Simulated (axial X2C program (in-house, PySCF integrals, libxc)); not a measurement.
Relativistic diatomic calculation for TlO

- system: TlO, single determinant with M_S = 1/2 and |Λ| = 1 (not the lowest found).
- method: PBE0, spin-free X2C-1e, Tl dyall-v3z, O dyall-v3z (cores contracted) (axial X2C program (in-house, PySCF integrals, libxc))

### Input
```
{"zs": [81, 8], "q": 0, "bas": ["dyall-v3z", "dyall-v3z"], "levels": ["PBE0", "HF", "PW91", "r2SCAN"], "cc": false, "r0": 1.99, "npts": 10, "nst": 2, "ntry": 6}
```

The line is the task of a batch: nuclear charges, charge, bases, the levels to run, a first guess of the distance and further settings. This report covers PBE0 without spin-orbit coupling. The log is that of the reference distance 2.019 Å.

Launched within a batch (the task file carries these settings):
```bash
python <driver script> task.json out
```

### Log
```
spin-free X2C-1e  PBE0
basis functions 184  fitting functions 1082  grid points 5077
iter        total energy     max residual
   1     -20324.520356530     8.21e+00
   2     -20324.694698570     2.45e-03
   3     -20324.694625822     3.67e-03
   4     -20324.694830704     1.15e-03
   5     -20324.694840830     4.92e-04
   6     -20324.694843628     5.90e-05
   7     -20324.694843660     1.44e-05
   8     -20324.694843662     3.48e-06
   9     -20324.694843663     9.96e-07
converged
one-electron -28166.92984699  Coulomb 8067.33442173  exact exchange -97.22540780  xc functional -297.71394754  nuclear repulsion 169.83993694
```

### The points of the curve

| R (Å) | E (hartree) | dipole (D; origin at the first atom, positive when the second is positive) | highest filled (eV) | lowest empty (eV) |
| --- | --- | --- | --- | --- |
| 1.756 | −20324.628623 | −0.83 | −6.33 | −4.89 |
| 1.837 | −20324.660208 | −1.40 | −6.51 | −4.53 |
| 1.898 | −20324.676318 | −1.83 | −6.60 | −4.27 |
| 1.958 | −20324.687490 | −2.25 | −6.67 | −4.02 |
| 2.019 | −20324.694844 | −2.66 | −6.71 | −3.79 |
| 2.090 | −20324.699697 | −3.13 | −6.71 | −3.54 |
| 2.160 | −20324.701523 | −3.59 | −6.68 | −3.31 |
| 2.251 | −20324.700685 | −4.16 | −6.54 | −3.05 |
| 2.362 | −20324.696408 | −4.82 | −6.20 | −2.80 |

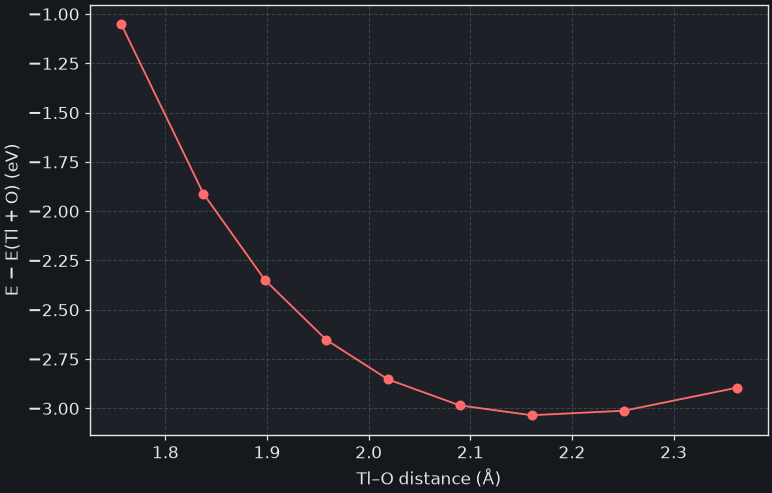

Energy at 9 bond lengths, for one set of occupations held fixed; the line joins the points. A polynomial of degree 6 through 8 points gives rₑ = 2.180 Å, ωₑ = 450.1 cm⁻¹, ωₑxₑ = 2.2 cm⁻¹ and Bₑ = 0.2390 cm⁻¹. The minimum lies 3.04 eV below Tl + O, each computed as one determinant at the same level.

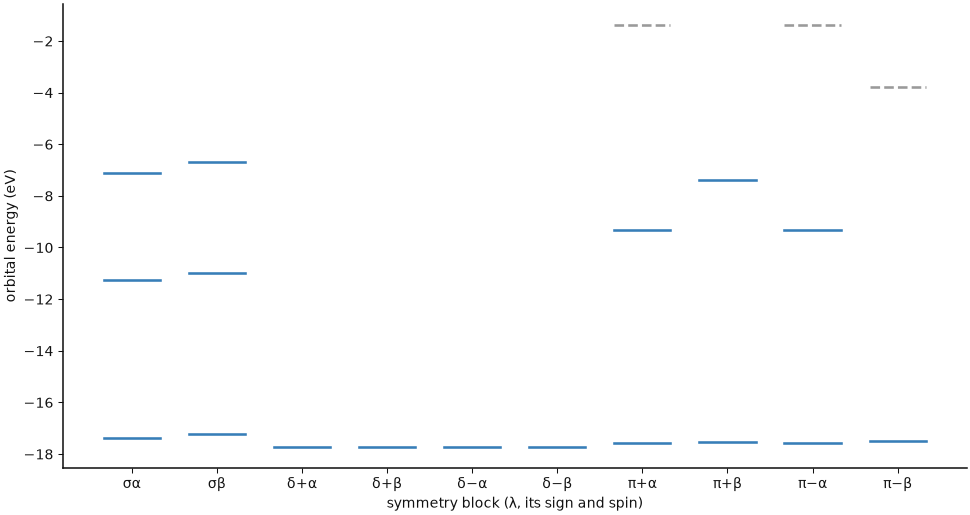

Orbital energies near the frontier at 2.02 Å, filled (solid) and empty (dashed); a label such as π−α means λ = −1 and α spin. The highest filled orbital (σβ; 50 % O p, 27 % Tl s) lies at −6.71 eV, the lowest empty one (π−β; 74 % O p, 23 % Tl p) at −3.79 eV.

### Results in brief

| quantity | value |
| --- | --- |
| outcome | converged |
| bond length rₑ | 2.180 Å |
| ωₑ | 450.1 cm⁻¹ |
| energy at the minimum | −20324.70161 hartree |
| depth below the fragments | 3.04 eV |
| largest ⟨S²⟩ along the curve | 0.77 |
| hardware | 1 CPU thread, shared host |
| wall time | 6.8 s |

### Remarks

To bear in mind: 9 of the 10 points asked for were kept.
